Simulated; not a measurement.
# Structural relaxation of HfO2, the end x = 0 of the tetragonal HfO2 with Si on Hf sites line (96 atoms)

How does HfO2, the end x = 0 of the tetragonal HfO2 with Si on Hf sites line (96 atoms) relax, and what do bonds, charges and levels look like afterwards?

Calculated with an electronic-structure code; Kohn-Sham DFT, PBE, PAW (set soft_2), plane waves.

### Step 1. Set-up

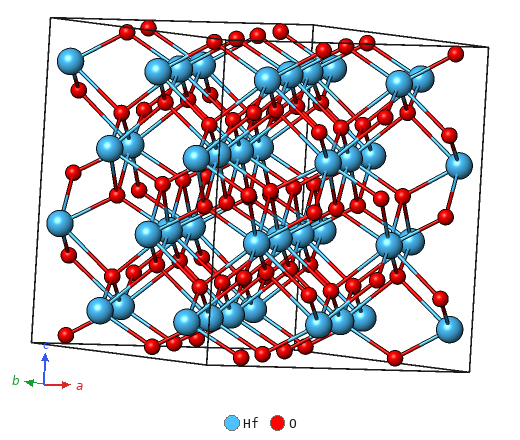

The cell as given, slightly off an axis (hafnium blue, oxygen red). Some periodic images of atoms are drawn too.

The cell holds 96 atoms: 32 Hf and 64 O. Cell: a = 10.154 Å, b = 10.154 Å, c = 10.460 Å, α = 90.0°, β = 90.0°, γ = 90.0°. It derives from HfO2 (tetragonal HfO2 with Si on Hf sites), repeated 2×2×2. Tetragonal HfO2 with Si on Hf sites: 96 atoms, 0 of 32 Hf sites given to Si at random, cell and internal coordinates interpolated linearly between the end members (Vegard's rule); not relaxed, displaced by a Gaussian of 0.02 Å. Lattice constants are starting values near those of PBE.

Before any run, some limits are plain. The host structure and its lattice constant were typed by rule, without a check against the phase diagram. Spin–orbit coupling is left out, which matters for the levels of the heavy elements.

### Step 2. Single point at the start

A single point comes first, to see the forces before anything moves.

Input file input.yaml:

```yaml
crystal:
  lattice:
    - [10.15405, 0.0, 0.0]
    - [0.0, 10.15405, 0.0]
    - [0.0, 0.0, 10.46]
  atoms:
    - { symbol: Hf, position: [0.2532, 0.3738, 0.12399] }
    - { symbol: Hf, position: [0.24789, 0.1267, 0.3706] }
    - { symbol: O, position: [0.12844, 0.9985, 0.02561] }
    - { symbol: O, position: [0.12451, 0.00288, 0.27106] }
    - { symbol: O, position: [0.37436, 0.99924, 0.47717] }
    - { symbol: O, position: [0.37283, 0.99966, 0.22332] }
    - { symbol: Hf, position: [8.0e-05, 0.12615, 0.1229] }
    - { symbol: Hf, position: [0.00225, 0.37678, 0.37596] }
    - { symbol: O, position: [0.37677, 0.24865, 0.02477] }
    - { symbol: O, position: [0.37316, 0.24947, 0.27601] }
    - { symbol: O, position: [0.12364, 0.24922, 0.47369] }
    - { symbol: O, position: [0.12334, 0.24868, 0.22498] }
    - { symbol: Hf, position: [0.2478, 0.37546, 0.62817] }
    - { symbol: Hf, position: [0.25146, 0.12462, 0.8733] }
    - { symbol: O, position: [0.12353, 0.00333, 0.5251] }
    - { symbol: O, position: [0.12375, 0.00038, 0.77902] }
    - { symbol: O, position: [0.37524, 0.00122, 0.97557] }
    - { symbol: O, position: [0.37431, 0.99775, 0.72433] }
    - { symbol: Hf, position: [0.99959, 0.12616, 0.6266] }
    - { symbol: Hf, position: [0.00183, 0.37556, 0.87669] }
    - { symbol: O, position: [0.37351, 0.25247, 0.52598] }
    - { symbol: O, position: [0.37441, 0.25096, 0.77486] }
    - { symbol: O, position: [0.12723, 0.25299, 0.97918] }
    - { symbol: O, position: [0.12225, 0.24716, 0.72404] }
    - { symbol: Hf, position: [0.25032, 0.87673, 0.1256] }
    - { symbol: Hf, position: [0.24602, 0.6244, 0.37658] }
    - { symbol: O, position: [0.12545, 0.5015, 0.02457] }
    - { symbol: O, position: [0.1246, 0.50037, 0.27578] }
    - { symbol: O, position: [0.37539, 0.50023, 0.47372] }
    - { symbol: O, position: [0.37574, 0.50024, 0.22716] }
    - { symbol: Hf, position: [0.00236, 0.62536, 0.12428] }
    - { symbol: Hf, position: [0.99874, 0.87583, 0.37515] }
    - { symbol: O, position: [0.37432, 0.75009, 0.02381] }
    - { symbol: O, position: [0.37637, 0.74912, 0.27734] }
    - { symbol: O, position: [0.12579, 0.75117, 0.47291] }
    - { symbol: O, position: [0.12533, 0.75146, 0.22318] }
    - { symbol: Hf, position: [0.24948, 0.87506, 0.62237] }
    - { symbol: Hf, position: [0.25062, 0.62667, 0.87336] }
    - { symbol: O, position: [0.12569, 0.49742, 0.52493] }
    - { symbol: O, position: [0.12182, 0.50221, 0.77578] }
    - { symbol: O, position: [0.37495, 0.49847, 0.97744] }
    - { symbol: O, position: [0.37887, 0.49634, 0.72736] }
    - { symbol: Hf, position: [0.00321, 0.62567, 0.62271] }
    - { symbol: Hf, position: [0.0017, 0.87464, 0.87385] }
    - { symbol: O, position: [0.37258, 0.75108, 0.52652] }
    - { symbol: O, position: [0.37377, 0.75103, 0.77281] }
    - { symbol: O, position: [0.12658, 0.75009, 0.97464] }
    - { symbol: O, position: [0.1248, 0.75171, 0.72643] }
    - { symbol: Hf, position: [0.75104, 0.37527, 0.12515] }
    - { symbol: Hf, position: [0.75122, 0.12546, 0.37631] }
    - { symbol: O, position: [0.62439, 0.9952, 0.02699] }
    - { symbol: O, position: [0.62931, 0.00087, 0.27481] }
    - { symbol: O, position: [0.87473, 0.99977, 0.47503] }
    - { symbol: O, position: [0.87279, 0.99898, 0.22309] }
    - { symbol: Hf, position: [0.50049, 0.12442, 0.12595] }
    - { symbol: Hf, position: [0.49966, 0.37694, 0.37541] }
    - { symbol: O, position: [0.87931, 0.24626, 0.02376] }
    - { symbol: O, position: [0.87678, 0.25498, 0.27452] }
    - { symbol: O, position: [0.62509, 0.24955, 0.47755] }
    - { symbol: O, position: [0.62443, 0.25134, 0.22439] }
    - { symbol: Hf, position: [0.74749, 0.37562, 0.62596] }
    - { symbol: Hf, position: [0.75255, 0.12478, 0.87382] }
    - { symbol: O, position: [0.62611, 0.00047, 0.52554] }
    - { symbol: O, position: [0.62486, 0.00229, 0.77571] }
    - { symbol: O, position: [0.87875, 0.00219, 0.97626] }
    - { symbol: O, position: [0.87179, 0.00119, 0.7258] }
    - { symbol: Hf, position: [0.5016, 0.12706, 0.62423] }
    - { symbol: Hf, position: [0.50162, 0.37389, 0.87874] }
    - { symbol: O, position: [0.87238, 0.24653, 0.52184] }
    - { symbol: O, position: [0.87325, 0.2478, 0.77874] }
    - { symbol: O, position: [0.62436, 0.24736, 0.97713] }
    - { symbol: O, position: [0.62384, 0.24756, 0.72667] }
    - { symbol: Hf, position: [0.75123, 0.87414, 0.12769] }
    - { symbol: Hf, position: [0.75025, 0.62818, 0.37596] }
    - { symbol: O, position: [0.62807, 0.50022, 0.02267] }
    - { symbol: O, position: [0.62982, 0.49893, 0.27462] }
    - { symbol: O, position: [0.87362, 0.4996, 0.47546] }
    - { symbol: O, position: [0.8754, 0.5013, 0.22843] }
    [... 12 atom lines left out ...]
    - { symbol: Hf, position: [0.50165, 0.62804, 0.62645] }
    - { symbol: Hf, position: [0.50174, 0.87327, 0.87334] }
    - { symbol: O, position: [0.87216, 0.75243, 0.52451] }
    - { symbol: O, position: [0.87776, 0.74846, 0.77416] }
    - { symbol: O, position: [0.62519, 0.75181, 0.97512] }
    - { symbol: O, position: [0.62542, 0.75003, 0.72534] }
kpoints:
  mp_grid: { grid: [2, 2, 2] }
hamiltonian:
  xc: pbe
scf:
  occupations: { method: fermi_dirac, width: 0.025 }
output:
  forces: true
```

The run is started by

```console
dft run input.yaml --threads 5 --pin off --max-ram 76800MiB --backend cuda --events-out ev --progress --plain --runs-dir out
```

Numbers of over 12 decimals in the logs are rounded to 6 here.

What it wrote:

```text
Engine: dft, x86_64-unknown-linux-gnu
Pseudopotentials: kind: paw
Pseudopotential: Hf, paw, valence charge 26, recommended cutoff 420 eV (normal), Hf.paw
Pseudopotential: O, paw, valence charge 6, recommended cutoff 420 eV (normal), O.paw
[... 5 lines on functional and potentials left out ...]
concurrent solve slots: 4 of 5 are kept, ahead of what memory takes: no pass of the eigensolver takes more rounds on 4
device memory: the entry about to start is reckoned to put 18.5 GiB on a device that reports 78.6 GiB free
GPU FFT provider: cuFFT
GPU libraries: cuBLAS 13.8.2, cuFFT 12.4.0, cuSOLVER 12.3.4
Crystal: 96 atoms, lattice volume = 1078.475 Å³
Basis set: ecut = 420 eV, 21015 PW (Γ), exchange–correlation on 144×144×144 points (8 copies of the dense FFT grid, shifted against one another)
Bands: 704, of which v1, the nominal top of the filled ones, is band 608 counted from 1 (607 counted from 0)
Symmetry: 1 space group operations
Space group: P1 (ITA 1), of the structure as read, at distance tolerance 1.0e-4 Å
k-points: 8
[... 5 lines on functional and potentials left out ...]
Initial density: superposition of atomic densities (neutral atoms: chi_scale 0, normalization atom), corrected by the library's trained network
Initial wavefunctions: pseudopotential atomic-orbital guess
GPU buffer pool allocated for 373248 grid points (all kernels)
GPU transforms: local potential and band sums: pruned to the plane-wave sphere, on 72×72×72
Functional: x = pbe(κ = 0.804, μ = 0.219515), c = pbe(β = 0.066725)
SCF iter   1: F=—  HF=-539567.630090 eV  |F-HF|=—  |Δ(HF+E_count)|=         —  Δρ=3.22e-3  dr2=3.28e-2  ethr=1.77e-3  ⟨swp⟩=5.0  Hψ=17262  notcnv=0  defer=182
preconditioner: auto → Resta (q_TF=auto, 2.783 Å⁻¹)  ε∞=5.8  [insulator: Δε(μ)=4.494 eV  Ē_g=17.596 eV  σ=0.025 eV  W_gap=1.00  n_scr=404 (ndim 8)  ℏωp=38.4 eV  f_vac=0.061  D(μ)=0.00/eV (n_scr^D=0)  ε∞_Penn≈5.8]
SCF iter   2: F=—  HF=-539567.642682 eV  |F-HF|=—  |Δ(HF+E_count)|=   1.26e-2  Δρ=1.71e-3  dr2=1.07e-2  ethr=2.69e-6  ⟨swp⟩=2.0  Hψ=11080  notcnv=0  defer=246
SCF iter   3: F=—  HF=-539567.656351 eV  |F-HF|=—  |Δ(HF+E_count)|=   1.37e-2  Δρ=4.63e-4  dr2=2.01e-3  ethr=8.77e-7  ⟨swp⟩=2.0  Hψ=8798  notcnv=0  defer=246
SCF iter   4: F=—  HF=-539567.649264 eV  |F-HF|=—  |Δ(HF+E_count)|=   7.09e-3  Δρ=1.54e-4  dr2=2.53e-4  ethr=1.65e-7  ⟨swp⟩=2.0  Hψ=9772  notcnv=0  defer=246
SCF iter   5: F=—  HF=-539567.649455 eV  |F-HF|=—  |Δ(HF+E_count)|=   1.91e-4  Δρ=7.86e-5  dr2=7.06e-5  ethr=2.08e-8  ⟨swp⟩=2.0  Hψ=9799  notcnv=0  defer=246
SCF iter   6: F=—  HF=-539567.657046 eV  |F-HF|=—  |Δ(HF+E_count)|=   7.59e-3  Δρ=3.21e-5  dr2=1.22e-5  ethr=5.81e-9  ⟨swp⟩=2.0  Hψ=9798  notcnv=0  defer=246
SCF iter   7: F=—  HF=-539567.657055 eV  |F-HF|=—  |Δ(HF+E_count)|=   8.49e-6  Δρ=1.48e-5  dr2=1.78e-6  ethr=9.99e-10  ⟨swp⟩=2.0  Hψ=8798  notcnv=0  defer=246
SCF iter   8: F=—  HF=-539567.657058 eV  |F-HF|=—  |Δ(HF+E_count)|=   2.79e-6  Δρ=6.66e-6  dr2=3.28e-7  ethr=1.46e-10  ⟨swp⟩=2.0  Hψ=9783  notcnv=0  defer=246
SCF iter   9: F=-539567.657058 eV  HF=-539567.657058 eV  |F-HF|=8.27e-9  |Δ(HF+E_count)|=   2.60e-8  Δρ=1.42e-6  dr2=1.63e-8  ethr=8.22e-12  ⟨swp⟩=5.0  Hψ=20991  notcnv=0
SCF 1 converged in 9 iterations: F = -539567.657058 eV  dr2 = 1.63e-8
  greatest PAW one-centre occupation: 0.999 electrons in one spin orbital (limit 2), on the Hf atom at site 73 (counted from 0), in its partial waves of l = 0
SCF converged after 9 iterations
Free energy (F): -539567.657058 eV
Harris-Foulkes:  -539567.657058 eV  (|F-HF|=8.27e-9)
Internal energy: -539567.657058 eV  (E = F + TS)
E sigma→0 (E₀):  -539567.657058 eV
Fermi energy:    17.028416 eV
--- Per-component energies (eV) ---
  E_band       = 844.049047
  E_kinetic    = 24692.863785
  E_local      = -187914.322519  (includes V_loc(G=0)·N_el)
  E_nonlocal   = -36707.902653
  E_hartree    = 85992.063524
  E_xc         = -14327.649981
  E_vxc        = -14552.352593  (∫ρ·V_xc dr)
  E_paw        = -231776.393493  (= ΣΔE_a)
  E_vpaw       = 43341.476232  (= ΣTr[D̂ρ^β])
  E_aug_tail   = 0.160565  (compensation charges beyond the density's cutoff)
  E_ewald      = -179526.476286
  E_smearing   = -0.000000  (= −TS)
  E_closure    = -0.000000  (closes the sum)
  Σ components = -539567.657058   (vs F -539567.657058, Δ=0.00e0)
--- Forces (eV/Å), atoms counted from 1 ---
  atom   1  Hf    -0.46265008    -0.05094906     0.13709408
  atom   2  Hf    -0.01476458    -0.30613365     0.68831153
  atom   3  O     -0.38331022     0.43872348    -0.06830760
  atom   4  O     -0.29824244    -0.54863104     0.63347003
  atom   5  O     -0.01149247     0.09320509    -0.65734283
  atom   6  O      0.48616425     0.21353660     0.38864811
  atom   7  Hf     0.21221956    -0.66919353     0.27607188
  atom   8  Hf    -0.77220013    -0.23702491    -0.20134496
  atom   9  O     -0.08685272     0.24430091     0.16413336
  atom  10  O      0.32723400     0.32731632    -0.20063758
  atom  11  O      0.09426023     0.09863571     0.15220485
  atom  12  O      0.60416404     0.52265920    -0.06206353
  atom  13  Hf     0.85469929    -0.37302102    -0.20836918
  atom  14  Hf     0.07275503    -0.20925264     0.51711658
[...]
atom  95  O     -0.11310248    -0.36161616    -0.14985607
  atom  96  O     -0.06360389     0.24084576     0.29340994
  max |Σ_I F_I| component: 3.01e-5 eV/Å
```

It took 4.5 s on 1 × NVIDIA H100 80GB HBM3 with 5 threads of AMD EPYC 7R13 (Zen 3), shared host; peak memory 1.4 GiB; 10 s of CPU time.

The column dr2 measures how far the density is from self-consistency, as an energy; F and HF (Harris–Foulkes) agree once it is small.

That memory is the host's; the program planned up to 18.5 GiB on the GPU.

Numbers from this run:

```yaml
free_energy: -539567.6571 eV
free_energy_per_atom: -5620.4964 eV/atom
scf_cycles: 9
r_m_s_force_component: 0.3707 eV/Å
longest_force: 1.374 eV/Å
fermi_energy: 17.03 eV
```

The r.m.s. force component of 0.37 eV/Å sets the starting point.

Length of the force by element:

| element | coordination | atoms | mean length of the force (eV/Å) | spread | least | most |
| --- | --- | --- | --- | --- | --- | --- |
| Hf | all | 32 | 0.726 | 0.250 | 0.290 | 1.37 |
| O | all | 64 | 0.514 | 0.244 | 0.0788 | 1.32 |

[end of part 1 of 4]

[Logs are printed without paths, hosts, clocks, repeated set-up lines and the standing remarks that a program may print on its own settings, such as how far it seeks lower states.]

[Hosts, paths, dates, database ids (printed as entryN), source tags and the programs' standing remarks are cut or masked in the printed files.]
